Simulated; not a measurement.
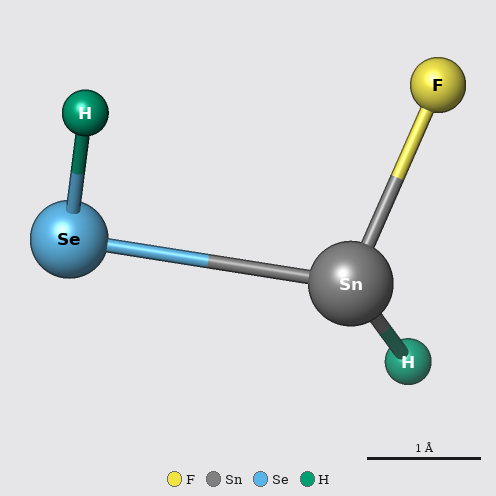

The picture shows the input geometry.

Input file:

```yaml
crystal:
  periodic: [false, false, false]
  atoms:
    - {symbol: F, position_ang: [-1.147652, -0.583685, 1.395437]}
    - {symbol: Sn, position_ang: [-0.827205, -0.081452, -0.444933]}
    - {symbol: Se, position_ang: [1.576251, 0.750718, -0.480974]}
    - {symbol: H, position_ang: [-0.915955, -1.582802, -1.319064]}
    - {symbol: H, position_ang: [1.364562, 1.423421, 0.808234]}
basis:
  gaussian: {orbitals: def2-SVP}
magnetization: {spin_polarized: true, initial_magnetization: 1}
hamiltonian: {xc: {name: BLYP}}
md: {timestep: 0.5 fs, n_steps: 50, ensemble: nve, temperature: 1500, initial_velocities: maxwell_boltzmann, seed: 611}
```

It was started with:

```sh
dft run in.yaml --threads 2 --pin off --events-out ev --progress --plain --max-ram 22528MiB --backend cpu
```

Output (its end):

```
mean field -73919.94711477 eV, -2716.5079517281 hartree, gradient 6.8e-5 eV, S^2 0.752824; 3 other end points of the search recorded, 0 dependent functions left out
the calculation of the forces begins
reference -73919.94740600 eV, -2716.5079624307 hartree; 34, 33 occupied and 48, 49 virtual orbitals, 901 factors
md step    50: t =    25.00 fs  T =  1036.9 K  F+E_penalty+E_count = -73919.94711477 eV  E_kin = 0.402088 eV  conserved = -73919.54502677 eV  (61 SCF iters)
Total energy: -73919.94740600 eV, -2716.5079624307 hartree
Atom 0 at    -1.393387    -0.685258     1.465510 Å, force     0.470854     0.426474    -1.034866 eV/Å
Atom 1 at    -0.817205    -0.075435    -0.426557 Å, force    -0.851403    -0.876291     0.822378 eV/Å
Atom 2 at     1.608355     0.768287    -0.526998 Å, force     0.694771    -0.149184    -1.257930 eV/Å
Atom 3 at    -0.205255    -1.589474    -1.195379 Å, force    -0.387573    -0.082302    -0.067377 eV/Å
Atom 4 at     1.592477     1.259485     0.805509 Å, force     0.073351     0.681302     1.537795 eV/Å
Dipole moment:     0.089911     0.262651    -0.352336 e Å
```

The calculation finished and met its thresholds.

Time and hardware: the run behind this (5 atoms in its input) took 76 s (wall time) on 2 threads of AMD EPYC 7R13. The host was shared, so the time is rough. The program was a development build.
